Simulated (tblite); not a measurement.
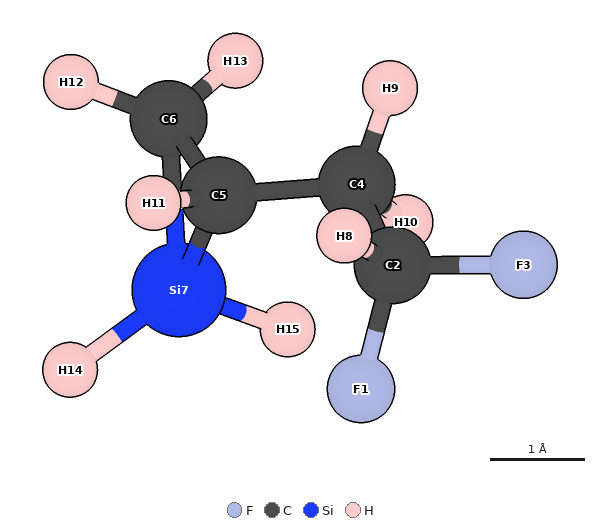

Fig. 1: The structure as given in the input (ball-and-stick view, seen at a tilt; atoms are numbered from 1 in the order of the input). Bond lengths as drawn: C–C 1.50 to 1.52 Å, C–F 1.40 to 1.41 Å, C–H 1.10 to 1.13 Å, C–Si 1.86 Å and H–Si 1.45 to 1.46 Å.

**Geometry relaxation of C₄H₈F₂Si**

The run: geometry relaxation of C₄H₈F₂Si. Method and program: GFN2-xTB geometry optimisation, gas phase (tblite 0.8.0).

It belongs to a series of runs on one base structure; here: constitutional isomer.

**The input**
```
{"job": {"kind": "relax", "xc": "GFN2-xTB", "basis": "xTB"}, "charge": 0, "multiplicity": 1}
F      1.396700     0.054300     1.913800
C      1.939900     0.124400     0.627700
F      3.034700    -0.766000     0.623500
C      0.876500    -0.334300    -0.350000
C     -0.327900     0.554900    -0.243300
C     -1.475600     0.222400    -1.166600
Si    -1.779000    -0.245100     0.609900
H      2.275200     1.155800     0.414600
H      1.284100    -0.422600    -1.364500
H      0.544700    -1.370500    -0.051000
H     -0.186100     1.643000    -0.063300
H     -2.117000     1.059800    -1.540800
H     -1.351300    -0.628500    -1.854100
H     -2.543000     0.617400     1.487400
H     -1.576200    -1.657000     0.934800
```

The first line tells a small driver script what to run in tblite; the rest is the geometry in Å.

Run as:
```bash
OMP_NUM_THREADS=1 python <driver script> task.json out
```

**What the program printed**
```
step      E/eV     max force
  0    -646.94313    1.711
  1    -647.10393    0.779
  2    -647.16228    0.668
  3    -647.20727    0.472
  4    -647.23475    0.397
  5    -647.25278    0.365
  6    -647.26998    0.354
  7    -647.28122    0.265
  8    -647.28964    0.218
  9    -647.29708    0.228
 10    -647.30523    0.244
 11    -647.31302    0.260
 12    -647.31879    0.191
 13    -647.32230    0.172
 14    -647.32476    0.117
 15    -647.32709    0.138
 16    -647.32963    0.122
 17    -647.33227    0.129
 18    -647.33468    0.123
 19    -647.33662    0.099
 20    -647.33807    0.103
 21    -647.33922    0.094
 22    -647.34033    0.083
 23    -647.34153    0.085
 24    -647.34283    0.085
 25    -647.34421    0.094
 26    -647.34562    0.089
 27    -647.34697    0.087
 28    -647.34814    0.076
 29    -647.34902    0.064
 30    -647.34971    0.056
 31    -647.35036    0.067
 32    -647.35102    0.066
 33    -647.35162    0.064
 34    -647.35217    0.069
 35    -647.35277    0.061
 36    -647.35352    0.083
 37    -647.35436    0.079
 38    -647.35510    0.061
 39    -647.35568    0.052
 40    -647.35624    0.061
 41    -647.35691    0.074
 42    -647.35768    0.086
 43    -647.35846    0.081
 44    -647.35920    0.070
 45    -647.35999    0.076
 46    -647.36097    0.094
 47    -647.36214    0.104
 48    -647.36332    0.100
 49    -647.36430    0.073
 50    -647.36509    0.067
 51    -647.36586    0.075
 52    -647.36676    0.102
 53    -647.36748    0.115
 54    -647.36848    0.068
 55    -647.36922    0.055
 56    -647.36964    0.053
 57    -647.37012    0.062
 58    -647.37065    0.053
 59    -647.37114    0.043
 60    -647.37154    0.051
 61    -647.37201    0.069
 62    -647.37266    0.084
 63    -647.37333    0.071
 64    -647.37377    0.042
 65    -647.37398    0.036
 66    -647.37412    0.038
 67    -647.37426    0.029
 68    -647.37441    0.022
 69    -647.37448    0.023
 70    -647.37456    0.022
 71    -647.37466    0.021
 72    -647.37476    0.022
 73    -647.37482    0.020
 74    -647.37486    0.017
 75    -647.37489    0.017
 76    -647.37493    0.013
 77    -647.37498    0.015
 78    -647.37502    0.017
 79    -647.37506    0.016
 80    -647.37511    0.021
 81    -647.37521    0.022
 82    -647.37534    0.025
 83    -647.37545    0.018
 84    -647.37550    0.016
 85    -647.37553    0.014
 86    -647.37555    0.012
 87    -647.37559    0.013
 88    -647.37562    0.010
 89    -647.37563    0.007
```

**Trajectory as extended XYZ (Å, eV, eV/Å), 7 of the 90 frames kept, from step=0 to step=89**
```
15
Properties=species:S:1:pos:R:3:forces:R:3 step=0 energy=-646.94313
F     1.3967    0.0543    1.9138    0.8390   0.2280  -1.1020
C     1.9399    0.1244    0.6277    0.0850  -1.1690   0.5610
F     3.0347   -0.7660    0.6235   -1.1580   1.2550   0.1010
C     0.8765   -0.3343   -0.3500    0.0360  -0.8870   0.0950
C    -0.3279    0.5549   -0.2433    0.2460   1.0430   0.2600
C    -1.4756    0.2224   -1.1666   -1.3550   0.0500  -0.9290
Si   -1.7790   -0.2451    0.6099   -0.6690  -0.4620   1.1390
H     2.2752    1.1558    0.4146    0.1920  -0.3910   0.3730
H     1.2841   -0.4226   -1.3645    0.0940   0.2690   0.1320
H     0.5447   -1.3705   -0.0510    0.5790   0.7850  -0.3210
H    -0.1861    1.6430   -0.0633    0.3390  -0.8690  -0.3940
H    -2.1170    1.0598   -1.5408    0.9790  -0.8530  -0.0050
H    -1.3513   -0.6285   -1.8541    0.0420   0.8370   0.0900
H    -2.5430    0.6174    1.4874   -0.1190  -0.0760  -0.0490
H    -1.5762   -1.6570    0.9348   -0.1290   0.2380   0.0480
15
Properties=species:S:1:pos:R:3:forces:R:3 step=15 energy=-647.32709
F     1.4718    0.0627    1.9074   -0.0130  -0.0640  -0.0640
C     1.9400    0.0998    0.6321    0.0800   0.0040   0.0350
F     3.0238   -0.7214    0.6122   -0.0490   0.0340  -0.0130
C     0.8865   -0.3505   -0.3630    0.1330   0.0040   0.0350
C    -0.3521    0.5020   -0.2133    0.0510  -0.0240  -0.0350
C    -1.5369    0.1786   -1.1348   -0.0290   0.0140   0.0020
Si   -1.8508   -0.2210    0.6783    0.0220  -0.0130   0.0380
H     2.2979    1.1250    0.4492    0.0160   0.0060   0.0050
H     1.3177   -0.2601   -1.3649    0.0170  -0.0010  -0.0070
H     0.6751   -1.4060   -0.1745   -0.0520   0.0490  -0.0540
H    -0.1014    1.5567   -0.1662   -0.0480   0.0090   0.0680
H    -2.0090    1.0475   -1.5702   -0.0270  -0.0150  -0.0690
H    -1.3754   -0.5965   -1.8714   -0.0130  -0.0150   0.0320
H    -2.6937    0.6040    1.5118   -0.0640   0.1040  -0.0170
H    -1.6977   -1.6128    1.0454   -0.0250  -0.0930   0.0440
15
Properties=species:S:1:pos:R:3:forces:R:3 step=30 energy=-647.34971
F     1.4813   -0.0287    1.8977    0.0030  -0.0420  -0.0110
C     1.9579    0.0912    0.6316    0.0340  -0.0150   0.0200
F     3.0456   -0.7197    0.5650    0.0100  -0.0060   0.0040
C     0.9122   -0.3156   -0.3892    0.0100  -0.0150   0.0150
C    -0.3538    0.4868   -0.1993   -0.0060   0.0180   0.0530
C    -1.5364    0.1462   -1.1158   -0.0290  -0.0140   0.0020
Si   -1.8624   -0.2160    0.7037    0.0120   0.0060   0.0100
H     2.3142    1.1258    0.5132   -0.0260   0.0300  -0.0020
H     1.3359   -0.1555   -1.3854    0.0250   0.0170  -0.0020
H     0.7223   -1.3838   -0.2708   -0.0450  -0.0150  -0.0060
H    -0.1384    1.5472   -0.1157   -0.0320   0.0310  -0.0340
H    -2.0090    0.9904   -1.5980    0.0050  -0.0290  -0.0330
H    -1.3666   -0.6657   -1.8090    0.0030   0.0130  -0.0240
H    -2.7170    0.7093    1.4253    0.0400  -0.0360   0.0070
H    -1.7903   -1.6040    1.1247   -0.0040   0.0560   0.0040
15
Properties=species:S:1:pos:R:3:forces:R:3 step=44 energy=-647.35920
F     1.4964   -0.1757    1.9063   -0.0340  -0.0030  -0.0130
C     1.9511    0.0711    0.6515   -0.0110  -0.0270  -0.0140
F     3.0604   -0.6984    0.5037    0.0470   0.0070   0.0050
C     0.9135   -0.2819   -0.3977   -0.0240  -0.0190  -0.0200
C    -0.3598    0.5091   -0.2118    0.0040   0.0150  -0.0450
C    -1.5362    0.1122   -1.1220    0.0350   0.0150   0.0150
Si   -1.8576   -0.1905    0.7088    0.0280   0.0200   0.0280
H     2.2716    1.1250    0.6148   -0.0300  -0.0260   0.0250
H     1.3654   -0.0885   -1.3766   -0.0140   0.0330   0.0020
H     0.6992   -1.3500   -0.3341    0.0450  -0.0360   0.0400
H    -0.1677    1.5766   -0.1675   -0.0130   0.0130  -0.0080
H    -2.0190    0.9234   -1.6501    0.0070  -0.0370   0.0060
H    -1.3343   -0.7242   -1.7786   -0.0490   0.0290  -0.0020
H    -2.6794    0.7546    1.4373   -0.0310   0.0290  -0.0050
H    -1.8079   -1.5549    1.1942    0.0390  -0.0150  -0.0140
15
Properties=species:S:1:pos:R:3:forces:R:3 step=59 energy=-647.37114
F     1.4622   -0.4420    1.8733   -0.0390   0.0100   0.0140
C     1.9173    0.0295    0.6840   -0.0130  -0.0060   0.0100
F     3.0955   -0.6114    0.4634   -0.0240   0.0140  -0.0240
C     0.9240   -0.2533   -0.4296    0.0290  -0.0100   0.0080
C    -0.3530    0.5379   -0.2642    0.0330  -0.0150  -0.0100
C    -1.5471    0.0746   -1.1131   -0.0360  -0.0100   0.0100
Si   -1.8175   -0.1195    0.7405    0.0390  -0.0060  -0.0040
H     2.1438    1.0989    0.8198   -0.0230  -0.0100  -0.0220
H     1.4162   -0.0124   -1.3781   -0.0040   0.0010   0.0230
H     0.7058   -1.3236   -0.4195    0.0160   0.0100  -0.0120
H    -0.1758    1.6085   -0.2980    0.0130  -0.0060   0.0160
H    -2.0511    0.8444   -1.6785   -0.0170   0.0180  -0.0110
H    -1.3714   -0.8041   -1.7183    0.0110   0.0130  -0.0190
H    -2.6562    0.8443    1.4284    0.0230  -0.0130  -0.0120
H    -1.6972   -1.4638    1.2679   -0.0070   0.0120   0.0340
15
Properties=species:S:1:pos:R:3:forces:R:3 step=74 energy=-647.37486
F     1.4202   -0.4891    1.8598    0.0000   0.0040  -0.0030
C     1.8938    0.0197    0.6925   -0.0060   0.0040   0.0030
F     3.0924   -0.5844    0.4832   -0.0160  -0.0010   0.0050
C     0.9322   -0.2556   -0.4486    0.0010  -0.0010   0.0010
C    -0.3448    0.5348   -0.2859    0.0020   0.0010  -0.0030
C    -1.5534    0.0678   -1.1130   -0.0030  -0.0070   0.0020
Si   -1.7903   -0.1184    0.7466    0.0120   0.0070   0.0060
H     2.0855    1.0916    0.8550    0.0070  -0.0020   0.0000
H     1.4429    0.0028   -1.3816    0.0040   0.0060   0.0020
H     0.7192   -1.3262   -0.4598   -0.0030  -0.0050  -0.0090
H    -0.1629    1.6044   -0.3236   -0.0060   0.0050   0.0000
H    -2.0750    0.8390   -1.6623    0.0060   0.0010   0.0010
H    -1.3821   -0.8024   -1.7312   -0.0020  -0.0090   0.0000
H    -2.6196    0.8631    1.4199    0.0050   0.0010   0.0040
H    -1.6626   -1.4391    1.3272    0.0000  -0.0040  -0.0090
15
Properties=species:S:1:pos:R:3:forces:R:3 step=89 energy=-647.37563
F     1.3872   -0.4839    1.8579   -0.0040   0.0000  -0.0010
C     1.8842    0.0175    0.6972   -0.0010  -0.0010  -0.0030
F     3.0780   -0.6013    0.5077    0.0000  -0.0030  -0.0020
C     0.9374   -0.2478   -0.4590   -0.0020   0.0000  -0.0020
C    -0.3432    0.5363   -0.2971    0.0000   0.0020   0.0010
C    -1.5581    0.0616   -1.1103    0.0030  -0.0030   0.0000
Si   -1.7764   -0.1153    0.7528   -0.0020  -0.0020   0.0000
H     2.0863    1.0872    0.8615    0.0030   0.0000  -0.0010
H     1.4582    0.0250   -1.3824    0.0010  -0.0010   0.0050
H     0.7277   -1.3189   -0.4869    0.0010   0.0040  -0.0010
H    -0.1681    1.6068   -0.3409   -0.0010   0.0010   0.0020
H    -2.0831    0.8279   -1.6630    0.0030  -0.0010   0.0010
H    -1.3920   -0.8155   -1.7206    0.0000  -0.0010  -0.0040
H    -2.5892    0.8701    1.4395   -0.0050   0.0010   0.0010
H    -1.6534   -1.4416    1.3217    0.0050   0.0040   0.0030
```

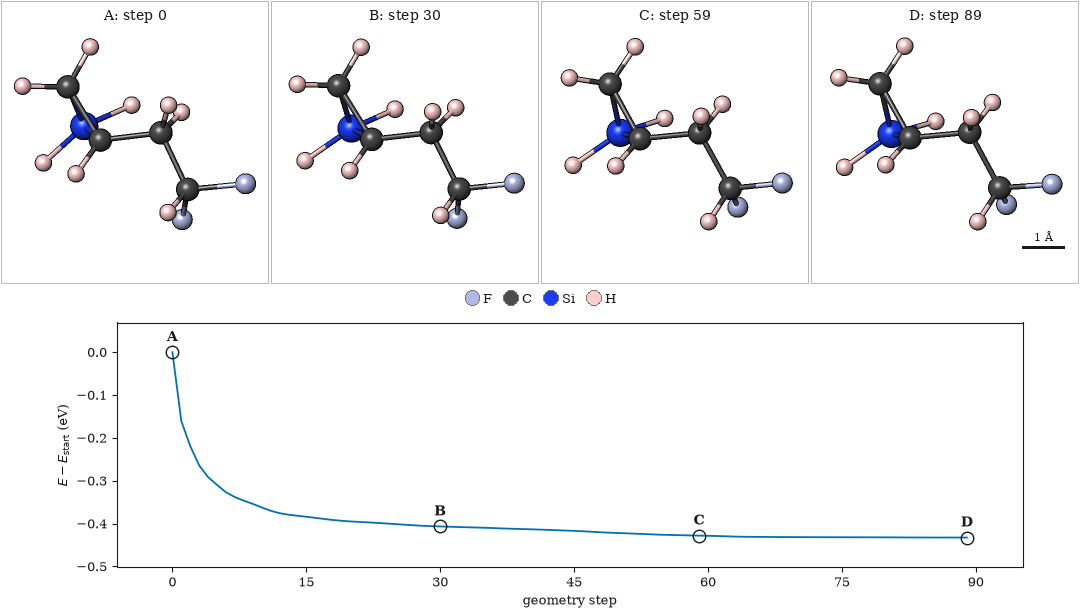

Fig. 2: Frames of the relaxation (ball-and-stick view, seen at a tilt) above the curves, on which the letters mark them (steps are counted from 0).

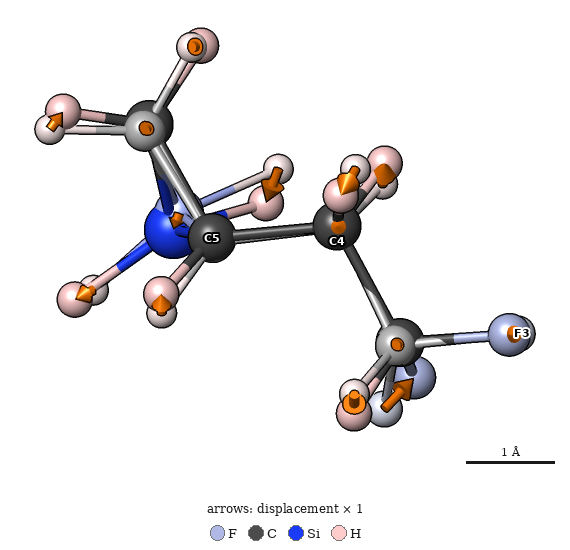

Fig. 3: Start (faint) and end (solid) with the displacements as orange arrows, at true length (ball-and-stick view, seen at a tilt). The two geometries are laid on each other by the best rigid fit. After 89 geometry steps the energy has fallen by 0.433 eV. The largest force component goes from 1.4 to 0.005 eV/Å. F1 moves most after the best rigid fit: 0.55 Å. By element the largest moves are F 0.55 Å, H 0.49 Å, Si 0.20 Å, C 0.18 Å. Among the contacts that change: C2–F3 1.411 → 1.358 Å, F1–C2 1.398 → 1.359 Å, C6–H12 1.119 → 1.081 Å, C4–H10 1.128 → 1.092 Å. Among the angles that change: C4–C5–Si7 113.8° → 121.5°, C4–C5–H11 119.3° → 111.8°, Si7–C6–H12 114.4° → 121.1°. (Atoms are counted from 1 in the order of the input.)

**Key numbers**

| quantity | value |
| --- | --- |
| outcome | converged |
| total energy | −647.3756 eV |
| hardware | 1 CPU thread, shared host |
| wall time | 0.81 s |
| peak memory | 0.18 GiB |

Hardware used: one thread of Arm Neoverse N1. The machine was shared with other jobs.
